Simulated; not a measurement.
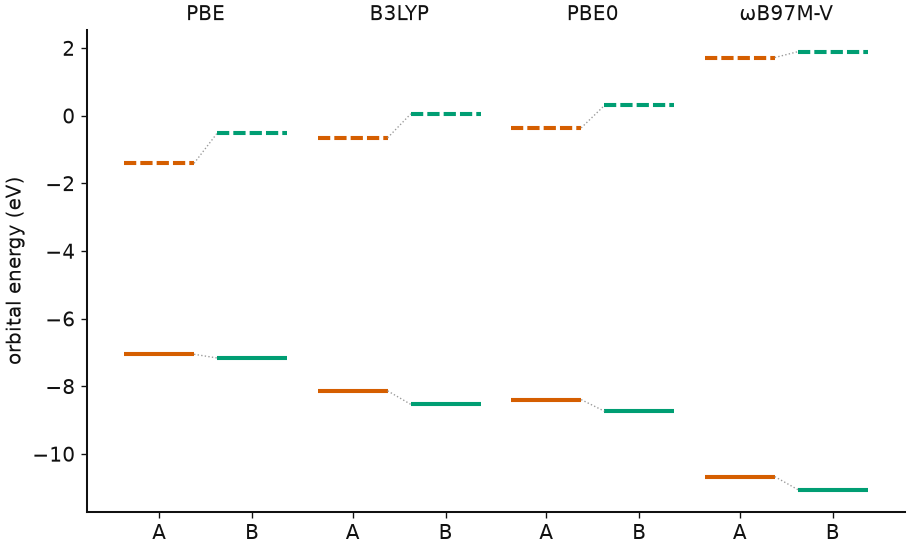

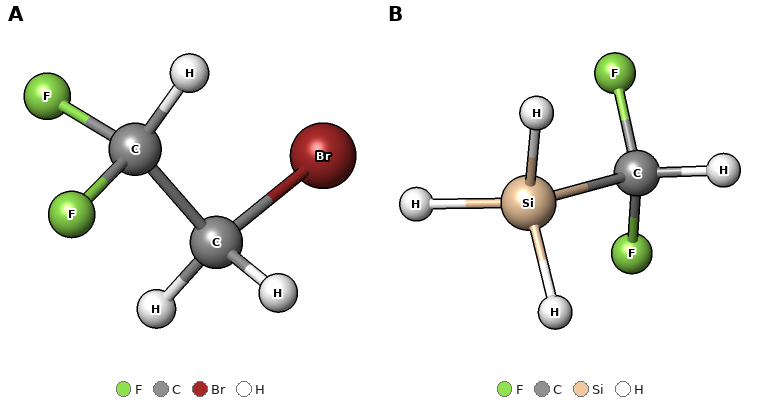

One change: A, C₂H₃BrF₂ (SMILES FC(F)CBr), becomes B, CH₄F₂Si (SMILES FC(F)[SiH3]). CH₂Br (bound through C) on C is replaced by SiH₃. HOMO (solid) and LUMO (dashed) computed in def2-TZVPP at PBE0-D4/def2-TZVP geometries, both minima by their frequencies, gas phase. Empty levels above zero depend strongly on the basis.

### What does the change do to HOMO and LUMO?

PBE: the HOMO falls by 0.11 eV, the LUMO rises by 0.90 eV, and the separation goes from 5.65 to 6.65 eV. B3LYP: the HOMO falls by 0.40 eV, the LUMO rises by 0.71 eV, and the separation goes from 7.48 to 8.59 eV. PBE0: the HOMO falls by 0.34 eV, the LUMO rises by 0.66 eV, and the separation goes from 8.03 to 9.04 eV. ωB97M-V: the HOMO falls by 0.39 eV, the LUMO rises by 0.17 eV, and the separation goes from 12.39 to 12.95 eV.

### Do the functionals agree on the effect?

They agree on the direction for both levels; the HOMO shift lies between −0.40 and −0.11 eV and the LUMO shift between 0.17 and 0.90 eV, while the separations themselves differ by up to 6.7 eV between functionals.

Note: one conformer of each flexible molecule.
